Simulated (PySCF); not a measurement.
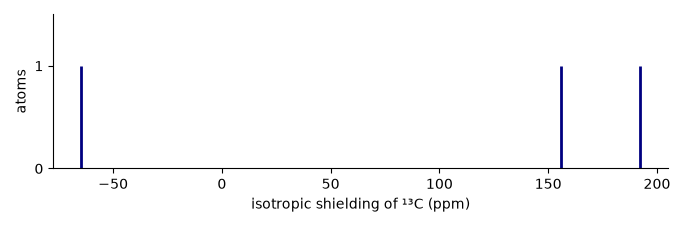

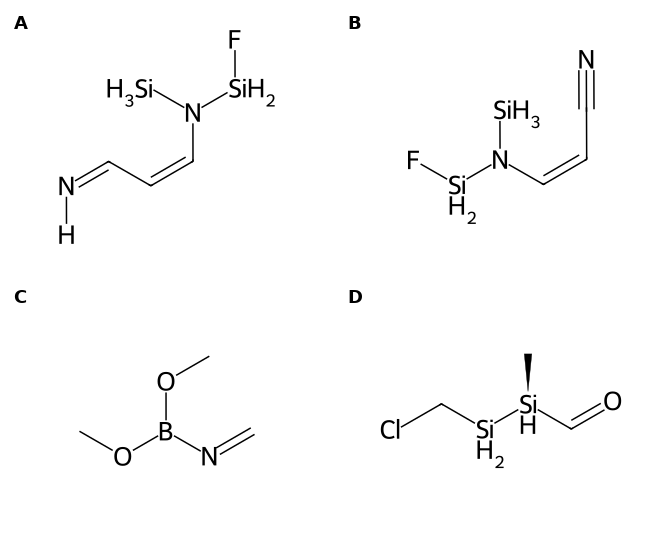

The sticks are computed shieldings of one of the molecules, for one fixed geometry (GFN2-xTB) with near-equal lines merged to their mean. Low shielding means a high chemical shift. Method: GIAO PBE0/pcSseg-1 NMR shielding, non-relativistic, gas phase (PySCF 2.14.0).

### Which molecule gives this pattern?

D, `C[Si@@H](C=O)[SiH2]CCl`. Its 3 C atoms give lines at −64.7, 155.9, 192.1 ppm.

The geometry is semi-empirical. Around B, Si such bond lengths and angles can be off by a tenth of an ångström or more and by several degrees, and values that hang on the shape move with them.

Time and hardware: 4 timed runs behind this (PBE0/pcSseg-1 NMR shielding; inputs of 15 to 17 atoms) took 26 to 39 s of wall time each, on one thread of various AMD EPYC and Intel Xeon processors. The hosts were shared with other jobs.
